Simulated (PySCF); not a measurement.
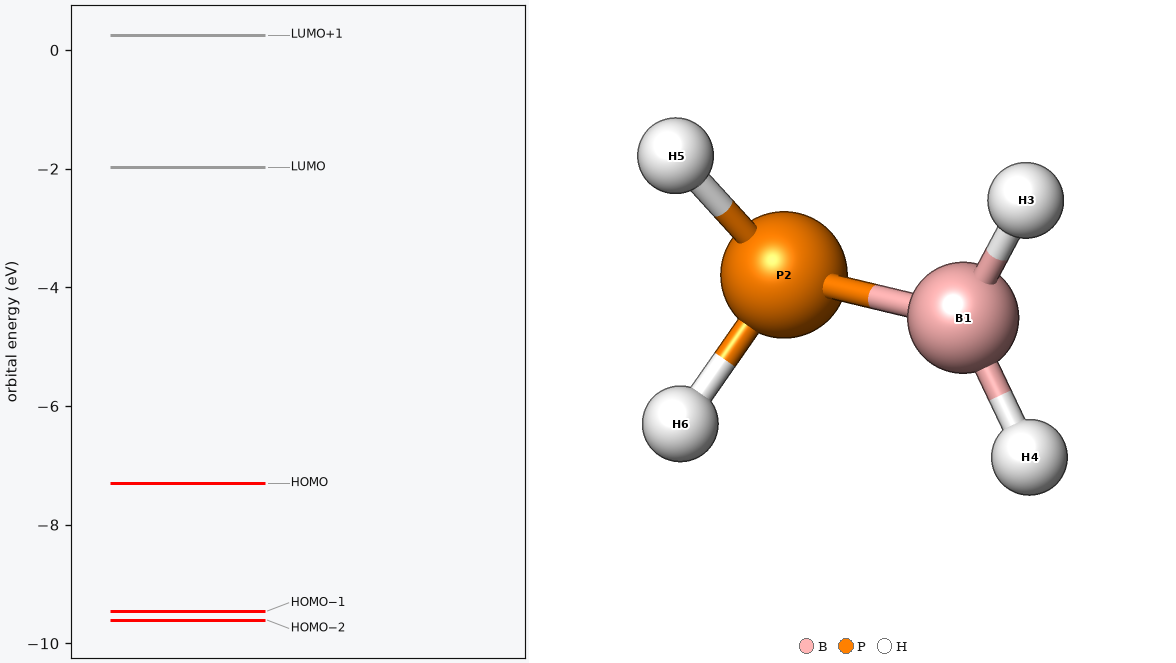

BPH₄, SMILES BP. Kohn-Sham orbital energies near the frontier, B3LYP/def2-SVPD in PySCF 2.14.0, at a PBE0-D3(BJ)/def2-SVP geometry (no frequency check), isolated molecule; empty levels in grey, levels within 0.03 eV side by side.

Where do the frontier orbitals lie?

Answer. HOMO at −7.30 eV, LUMO at −1.97 eV, 5.32 eV apart.

On which atoms do HOMO and LUMO mostly sit?

Answer. HOMO: P2 62 %, B1 21 %, H5/H6 6 % each. LUMO: B1 52 %, P2 24 %, H4/H3 8 % each (Löwdin shares).

How does −ε(HOMO) compare with the ΔSCF vertical ionisation energy at this level?

Answer. −ε(HOMO) is 7.30 eV, the ΔSCF value 9.88 eV; the orbital energy is 2.58 eV too shallow.

Caveats: empty levels above zero depend strongly on the basis.

The TDDFT B3LYP/def2-SVPD run behind this (6 atoms in its input) took 6.3 s of wall time on one thread of Arm Neoverse V1, with a peak memory of 0.42 GiB. The host was shared, so the time is rough.
